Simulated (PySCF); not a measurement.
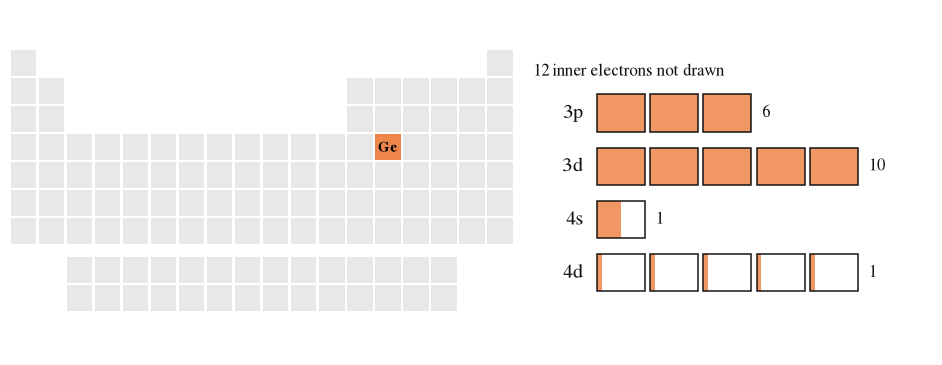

*Left, the place of germanium in the periodic table; right, the outer shells of the nominal configuration: a box for each of the 2l + 1 orbitals, shaded by the share of the shell that is filled, with the electron count at the right.*

Run report: Ge²⁺, atomic calculation

System: Ge²⁺, configuration 1s2 2s2 2p6 3s2 3p6 3d10 4s1 4d1, multiplicity 3.
Method: unrestricted HF, def2-TZVPPD, non-relativistic, point nucleus (PySCF).

## Input
```python
from pyscf import gto, scf, dft, mp, cc
import basis_set_exchange as bse
mol = gto.M(atom="Ge 0 0 0", charge=2, spin=2, symmetry="D2h",
            basis=gto.basis.parse(bse.get_basis("def2-TZVPPD", elements=["Ge"], fmt="nwchem")))
mf = scf.UHF(mol)
mf.irrep_nelec = {'Ag': (6, 5), 'B1g': (2, 1), 'B2g': (1, 1), 'B3g': (1, 1), 'B1u': (2, 2), 'B2u': (2, 2), 'B3u': (2, 2)}
mf.kernel()
```

The script is an equivalent of what the driver set up; the driver started from orbitals of its own, so the log can be shorter than this script's would be, and it computed the properties (radii, ⟨L²⟩, response) afterwards. It held the occupations shell by shell, which the script's counts by irreducible representation don't always enforce.

Hardware: 1 CPU thread, shared host.

## Output (extracts)
```
damping factor = 0
level_shift factor = 0
DIIS = <class 'pyscf.scf.diis.CDIIS'>
diis_start_cycle = 1
diis_space = 10
diis_damp = 0
SCF conv_tol = 1e-09
SCF conv_tol_grad = None
number electrons alpha = 16  beta = 14
cycle= 1 E= -2073.81965433714  delta_E= -3.29e-05  |g|= 0.00168  |ddm|= 0.00906
cycle= 2 E= -2073.81965620592  delta_E= -1.87e-06  |g|= 0.000508  |ddm|= 0.00189
cycle= 3 E= -2073.8196563918  delta_E= -1.86e-07  |g|= 7.74e-05  |ddm|= 0.000718
cycle= 4 E= -2073.81965639515  delta_E= -3.35e-09  |g|= 6.05e-06  |ddm|= 0.000112
cycle= 5 E= -2073.81965639517  delta_E= -1.82e-11  |g|= 2.74e-06  |ddm|= 6.19e-06
converged SCF energy = -2073.81965639517  <S^2> = 2.0002549  2S+1 = 3.0001699
```

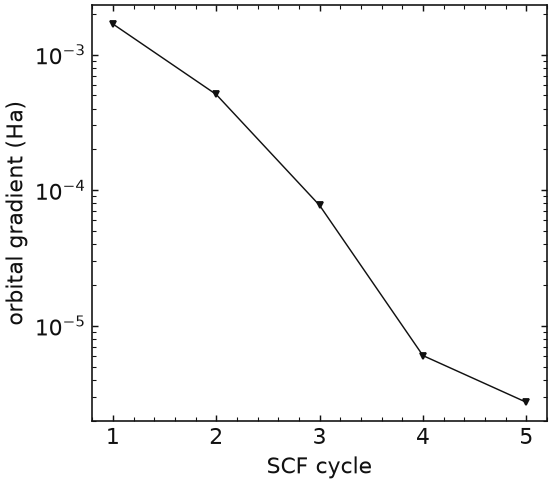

*Convergence: orbital gradient against the SCF cycle.*

The residual falls at every step. It goes from 0.0017 to 2.7×10⁻⁶ in 5 steps.

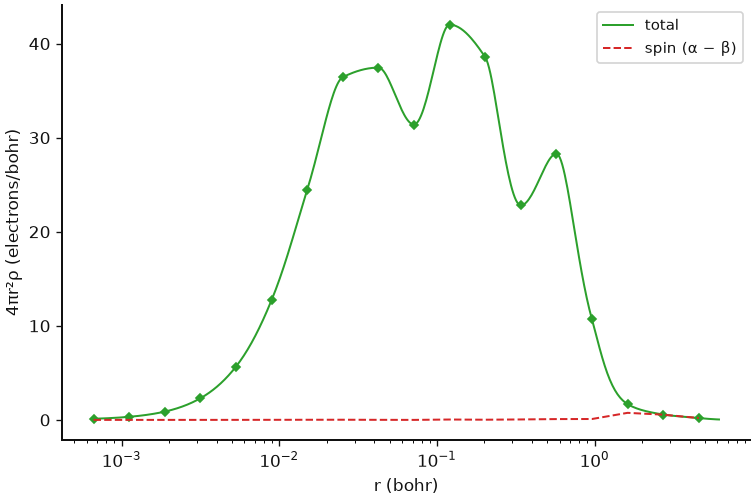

*Spherically averaged radial density 4πr²ρ of the mean field and its spin part; markers are the stored points, which are sparse, and the line is a monotone interpolation between them.*

The largest stored value is 42.0 electrons/bohr at r = 0.12 bohr. Root-mean-square radii of the shells: 2s 0.231, 3s 0.678, 3p 0.705, 3d 0.799, 4s 2.09, 4d 3.83 bohr.

## Results in brief

```
                                             quantity                    value
                                              outcome                converged
                                         total energy       −2073.8197 hartree
                                       kinetic energy        2073.7161 hartree
−E/T (1 by the virial theorem at the basis-set limit)                   1.0000
                                                 ⟨S²⟩                    2.000
                                                 ⟨L²⟩                     6.00
                                       SCF iterations                        5
                                             CPU time  2.1 s (integrals apart)
```

## Remarks

The driver held the occupations shell by shell, and empty p levels lie below the filled 4d. This is not the ground configuration of the species. To bear in mind: unstable response matrix: no polarizability.
